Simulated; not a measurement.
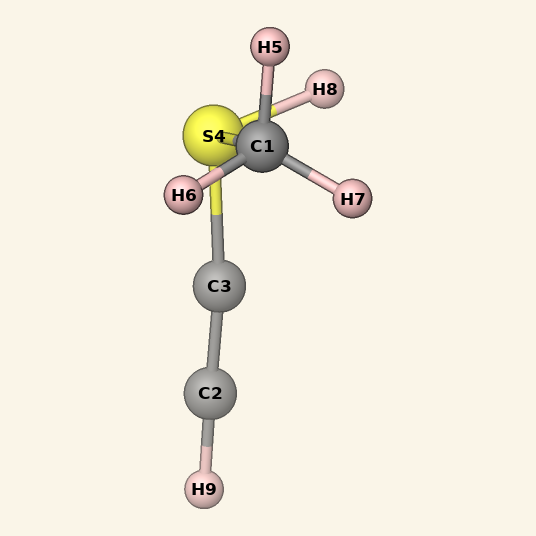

S4 lies behind C1. The molecule seen a little off the C1–S4 bond, C1 in front. Atoms fade into the background with distance from the viewer. Charge +1, singlet. The computed structure is the end point of a PBE-D4/def2-SVP optimisation. No frequency run is at hand to confirm it as a minimum.

> What is the torsion angle H5–C1–S4–C3? The sign is positive where the front bond must turn clockwise to cover the back bond.

173°, antiperiplanar (anti).

The calculation behind this (9 atoms in its input) needed 17 s of wall time on 2 threads of Arm Neoverse V2. The host was shared, so the time is rough. The program was a development build.
